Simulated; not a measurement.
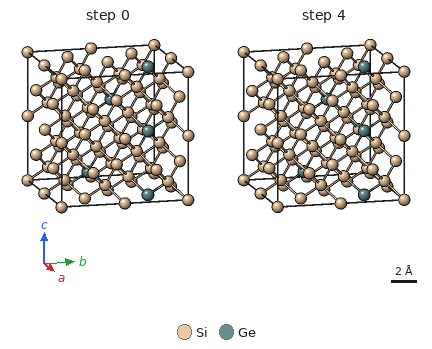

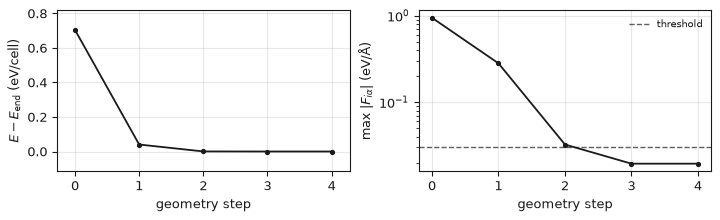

First and last geometry of a relaxation of a crystal of Si₆₀Ge₄ (a generated structure), with the history of the run. A ball-and-stick model of the cell of the calculation, seen slightly off an axis.

Level of theory: DFT, PBEsol, PAW, plane waves. Settings: plane-wave cutoff 420 eV; k-point mesh 1 × 1 × 1; mesh shifted by (0.25, 0.25, 0.25); no spin polarisation; cell relaxed at fixed shape; force threshold 0.03 eV/Å; at most 80 steps.

Read the history and describe the run.

It converged. The energy falls by 0.705 eV per cell of the calculation in 4 geometry steps. Largest force component: 0.95 eV/Å at the start, 0.019 eV/Å at the end. The pressure goes from 0.06 to 0.02 GPa. The largest move relative to the cell is that of a Si atom, 0.086 Å along [−1 −3 −3]. By element the largest moves are Si 0.086 Å, Ge 0.040 Å. Cell: a = b = c 10.895 → 10.892 Å (0.0 %). Volume −0.1 %. Some distances before and after: Ge–Si 2.313 → 2.398 Å, Ge–Si 2.302 → 2.386 Å, Si–Si 2.433 → 2.354 Å, Ge–Si 2.329 → 2.390 Å. Bond angles that change, for instance: Si–Si–Ge 112.1° → 109.1°, Si–Ge–Si 107.1° → 109.8°, Si–Si–Si 107.2° → 109.9°. The space group stays P1 (No. 1). Cost: 15 s on 1 × NVIDIA H100 80GB HBM3 with 2 threads of AMD EPYC 7R13 Processor, peak memory 1.4 GiB.

| step | E − E(0), meV/atom | largest force component, eV/Å | pressure, GPa | volume, Å³/atom |
| --- | --- | --- | --- | --- |
| 0 | 0.00 | 0.9477 | 0.06 | 20.205 |
| 1 | -10.38 | 0.2818 | 0.08 | 20.177 |
| 2 | -11.00 | 0.0325 | -0.01 | 20.196 |
| 3 | -11.01 | 0.0195 | 0.02 | 20.188 |
| 4 | -11.01 | 0.0195 | 0.02 | 20.188 |
